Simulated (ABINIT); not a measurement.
## BiS: positron calculation (part 1 of 2)

System: BiS (2 atoms in the cell).
Method: Kohn-Sham DFT of a periodic cell, PBEsol, JTH PAW PBE v2.0, no spin polarisation (ABINIT 10.8.3).

The structure was made by swapping elements on the sites of another compound; it need not be a known phase.

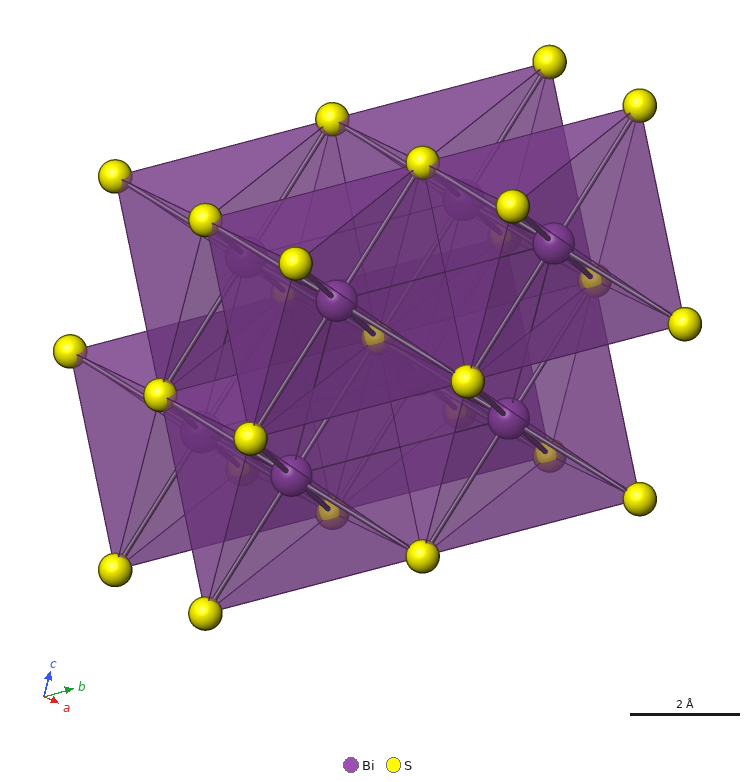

*The structure (polyhedral view of the reduced cell, seen slightly off an axis; polyhedra are completed across the faces of the cell). An atom can appear more than once, as a periodic image.*

**The input**
```
ndtset 2

pp_dirpath "./"
pseudos "Bi.GGA_PBE-JTH.xml, S.GGA_PBE-JTH.xml"

acell 4.2644394775 4.2644394775 4.2644394793 Angstrom
rprim
     0.4946185498     0.2855681518     0.8208552375
    -0.4946185498     0.2855681518     0.8208552375
     0.0000000000    -0.5711363057     0.8208552371
ntypat 2
znucl 83 16
natom 2
typat 1 2
xred
            0.0            0.0            0.0
            1/2            1/2            1/2

ecut 22.0
pawecutdg 44.0

ixc -116133

nstep 80

iomode 3
prteig 0
prtebands 0
prtwf 0

kptopt1 1
ngkpt1 6 6 6
nshiftk1 1
shiftk1 0.0 0.0 0.0
nband1 15
occopt1 3
tsmear1 0.00183747
tolvrs1 1.0e-10
prtden1 1

positron2 1
ixcpositron2 11
getden2 1
kptopt2 0
nkpt2 1
kpt2 0.0 0.0 0.0
nband2 1
occopt2 2
occ2 1.0
posocc2 1.0
toldfe2 1.0e-7
nline2 10
nnsclo2 2
optforces2 0
optstress2 0
prtden2 0
```

Run as:
```bash
abinit run.abi > log 2>&1
```

**Output**
```
.Version 10.8.3 of ABINIT
 DATASET    1 : space group R-3 m (#166); Bravais hR (rhombohedral)
================================================================================
 Values of the parameters that define the memory need for DATASET  1.
     intxc =       0    ionmov =       0      iscf =      17    lmnmax =      18
     lnmax =       6     mgfft =      36  mpssoang =       3    mqgrid =    3001
     natom =       2  nloc_mem =       2    nspden =       1   nspinor =       1
    nsppol =       1      nsym =      12    n1xccc =       1    ntypat =       2
    occopt =       3   xclevel =       2
       mpw =        1829          nfft =       46656          nkpt =          32
 PAW method is used; the additional fine FFT grid is defined by:
   mgfftf=        50    nfftf =    125000
================================================================================
================================================================================

 DATASET    2 : space group R-3 m (#166); Bravais hR (rhombohedral)
================================================================================
 Values of the parameters that define the memory need for DATASET  2.
     intxc =       0    ionmov =       0      iscf =      17    lmnmax =      18
     lnmax =       6     mgfft =      36  mpssoang =       3    mqgrid =    3001
     natom =       2  nloc_mem =       2    nspden =       1   nspinor =       1
    nsppol =       1      nsym =      12    n1xccc =       1    ntypat =       2
    occopt =       2   xclevel =       2
       mpw =         907          nfft =       46656          nkpt =           1
 PAW method is used; the additional fine FFT grid is defined by:
   mgfftf=        50    nfftf =    125000
================================================================================
================================================================================

--------------------------------------------------------------------------------
------------- Echo of variables that govern the present computation ------------
--------------------------------------------------------------------------------
 -outvars: echo values of preprocessed input variables --------
            acell      8.0586226930E+00  8.0586226930E+00  8.0586226964E+00 Bohr
              amu      2.08980370E+02  3.20660000E+01
             ecut      2.20000000E+01 Hartree
           getden1          0
           getden2          1
              ixc     -116133
      ixcpositron1          1
      ixcpositron2         11
           jdtset        1    2
           kptopt1          1
           kptopt2          0
         kptrlatt        6    0    0      0    6    0      0    0    6
          kptrlen1     4.78313312E+01
          kptrlen2     3.00000000E+01
            natom           2
            nband1         15
            nband2          1
           ndtset           2
            ngfft          36      36      36
          ngfftdg          50      50      50
             nkpt1         32
             nkpt2          1
            nline1          4
            nline2         10
           nnsclo1          0
           nnsclo2          2
            nstep          80
             nsym          12
           ntypat           2
           occopt1          3
           occopt2          2
        optforces1          2
        optforces2          0
        optstress1          1
        optstress2          0
        pawecutdg      4.40000000E+01 Hartree
         positron1          0
         positron2          1
           prtden1          1
           prtden2          0
        prtebands           0
           prteig           0
            prtwf           0
            rprim      4.9461854980E-01  2.8556815180E-01  8.2085523750E-01
                      -4.9461854980E-01  2.8556815180E-01  8.2085523750E-01
                       0.0000000000E+00 -5.7113630570E-01  8.2085523710E-01
           shiftk1     0.00000000E+00  0.00000000E+00  0.00000000E+00
           shiftk2     5.00000000E-01  5.00000000E-01  5.00000000E-01
          spgroup         166
           toldfe1     0.00000000E+00 Hartree
           toldfe2     1.00000000E-07 Hartree
           tolvrs1     1.00000000E-10
           tolvrs2     0.00000000E+00
           tsmear1     1.83747000E-03 Hartree
           tsmear2     1.00000000E-02 Hartree
            typat      1  2
           useylm           1
           xangst      0.0000000000E+00  0.0000000000E+00  0.0000000000E+00
                       0.0000000000E+00 -4.9916845661E-09  5.2507312200E+00
            xcart      0.0000000000E+00  0.0000000000E+00  0.0000000000E+00
                       0.0000000000E+00 -9.4329167369E-09  9.9224439666E+00
             xred      0.0000000000E+00  0.0000000000E+00  0.0000000000E+00
                       5.0000000000E-01  5.0000000000E-01  5.0000000000E-01
            znucl       83.00000   16.00000

================================================================================

 chkinp: Checking input parameters for consistency, jdtset=   1.

 chkinp: Checking input parameters for consistency, jdtset=   2.

================================================================================
== DATASET  1 ==================================================================

--- !DatasetInfo
iteration_state: {dtset: 1, }
dimensions: {natom: 2, nkpt: 32, mband: 15, nsppol: 1, nspinor: 1, nspden: 1, mpw: 1829, }
cutoff_energies: {ecut:  22.0, pawecutdg:  44.0, }
electrons: {nelect:   2.10000000E+01, charge:   0.00000000E+00, occopt:   3.00000000E+00, tsmear:   1.83747000E-03, }
meta: {optdriver: 0, ionmov: 0, optcell: 0, iscf: 17, paral_kgb: 0, }
...

 Real(R)+Recip(G) space primitive vectors, cartesian coordinates (Bohr,Bohr^-1):
 R(1)=  3.9859443  2.3012860  6.6149626  G(1)=  0.1254408  0.0724233  0.0503908
 R(2)= -3.9859443  2.3012860  6.6149626  G(2)= -0.1254408  0.0724233  0.0503908
 R(3)=  0.0000000 -4.6025720  6.6149626  G(3)=  0.0000000 -0.1448465  0.0503908
 Unit cell volume ucvol=  3.6406629E+02 bohr^3
 Angles (23,13,12)=  5.92892004E+01  5.92892004E+01  5.92892005E+01 degrees

 Coarse grid specifications (used for wave-functions):

 getcut: wavevector=  0.0000  0.0000  0.0000  ngfft=  36  36  36
         ecut(hartree)=     22.000   => boxcut(ratio)=   2.11600

 Fine grid specifications (used for densities):

 getcut: wavevector=  0.0000  0.0000  0.0000  ngfft=  50  50  50
         ecut(hartree)=     44.000   => boxcut(ratio)=   2.07805

--- Pseudopotential description ------------------------------------------------
- pspini: atom type   1  psp file is ./Bi.GGA_PBE-JTH.xml
 Pseudopotential format is: paw10
 basis_size (lnmax)=  6 (lmn_size= 18), orbitals=   0   0   1   1   2   2
 Spheres core radius: rc_sph= 2.41230754
 Shapefunction is BESSEL type: shapef(r,l)=aa(1,l)*jl(q(1,l)*r)+aa(2,l)*jl(q(2,l)*r)
 Radius for shape functions =  2.20555141
 Compensation charge density is not taken into account in XC energy/potential

- pspini: atom type   2  psp file is ./S.GGA_PBE-JTH.xml
 Pseudopotential format is: paw10
 basis_size (lnmax)=  4 (lmn_size=  8), orbitals=   0   0   1   1
 Spheres core radius: rc_sph= 1.90380259
 Shapefunction is SIN type: shapef(r)=[sin(pi*r/rshp)/(pi*r/rshp)]**2
 Radius for shape functions =  1.40128485
 Compensation charge density is not taken into account in XC energy/potential

   6.55181504E+02                                ecore*ucvol(ha*bohr**3)
--------------------------------------------------------------------------------

================================================================================

--- !BeginCycle
iteration_state: {dtset: 1, }
solver: {iscf: 17, nstep: 80, nline: 4, wfoptalg: 10, }
tolerances: {tolvrs: 1.00E-10, }
...

     iter   Etot(hartree)      deltaE(h)  residm     nres2
 ETOT  1  -80.860831426642    -8.086E+01 7.532E+00 5.907E+00
 ETOT  2  -82.545042345729    -1.684E+00 2.063E-01 1.175E+01
 ETOT  3  -82.509895367078     3.515E-02 8.140E-02 2.431E+00
 ETOT  4  -82.502685084302     7.210E-03 1.878E-02 2.695E-01
 ETOT  5  -82.502638039497     4.704E-05 6.803E-03 5.825E-02
 ETOT  6  -82.502525079295     1.130E-04 1.956E-02 2.791E-02
 ETOT  7  -82.502452856586     7.222E-05 7.714E-03 1.724E-03
 ETOT  8  -82.502460031149    -7.175E-06 9.600E-03 1.026E-04
 ETOT  9  -82.502461167477    -1.136E-06 1.747E-03 9.794E-05
 ETOT 10  -82.502460847200     3.203E-07 1.002E-03 2.007E-06
 ETOT 11  -82.502460873732    -2.653E-08 1.359E-03 4.594E-07
 ETOT 12  -82.502460874777    -1.045E-09 7.053E-04 8.546E-08
 ETOT 13  -82.502460874925    -1.474E-10 4.771E-04 6.357E-08
 ETOT 14  -82.502460874887     3.830E-11 1.743E-04 1.924E-09
 ETOT 15  -82.502460874872     1.423E-11 6.354E-05 7.661E-11

 At SCF step   15       nres2   =  7.66E-11 < tolvrs=  1.00E-10 =>converged.

 Cartesian components of stress tensor (hartree/bohr^3)
  sigma(1 1)=  1.47684187E-04  sigma(3 2)=  4.52390193E-12
  sigma(2 2)=  1.47684197E-04  sigma(3 1)=  0.00000000E+00
  sigma(3 3)=  1.10923406E-04  sigma(2 1)=  0.00000000E+00

--- !ResultsGS
iteration_state: {dtset: 1, }
comment   : Summary of ground state results
lattice_vectors:
- [  3.9859443,   2.3012860,   6.6149626, ]
- [ -3.9859443,   2.3012860,   6.6149626, ]
- [  0.0000000,  -4.6025720,   6.6149626, ]
lattice_lengths: [   8.05862,    8.05862,    8.05862, ]
lattice_angles: [ 59.289,  59.289,  59.289, ] # degrees, (23, 13, 12)
lattice_volume:   3.6406629E+02
convergence: {deltae:  1.423E-11, res2:  7.661E-11, residm:  6.354E-05, diffor: null, }
etotal    :  -8.25024609E+01
entropy   :   0.00000000E+00
fermie    :   2.50888625E-01
cartesian_stress_tensor: # hartree/bohr^3
- [  1.47684187E-04,   0.00000000E+00,   0.00000000E+00, ]
- [  0.00000000E+00,   1.47684197E-04,   4.52390193E-12, ]
- [  0.00000000E+00,   4.52390193E-12,   1.10923406E-04, ]
pressure_GPa:  -3.9845E+00
xred      :
- [  0.0000E+00,   0.0000E+00,   0.0000E+00, Bi]
- [  5.0000E-01,   5.0000E-01,   5.0000E-01,  S]
cartesian_forces: # hartree/bohr
- [ -0.00000000E+00,  -0.00000000E+00,  -0.00000000E+00, ]
- [ -0.00000000E+00,  -0.00000000E+00,  -0.00000000E+00, ]
force_length_stats: {min:   0.00000000E+00, max:   0.00000000E+00, mean:   0.00000000E+00, }
...

 Integrated electronic density in atomic spheres:
 ------------------------------------------------
 Atom  Sphere_radius  Integrated_density
    1        2.41231         12.04250931
    2        1.90380          3.46439498

================================================================================

 ----iterations are completed or convergence reached----
```

Time and hardware: the ABINIT run behind this (2 atoms in its input) took 35 s of wall time on one thread of Arm Neoverse V2. The host was shared with other jobs.
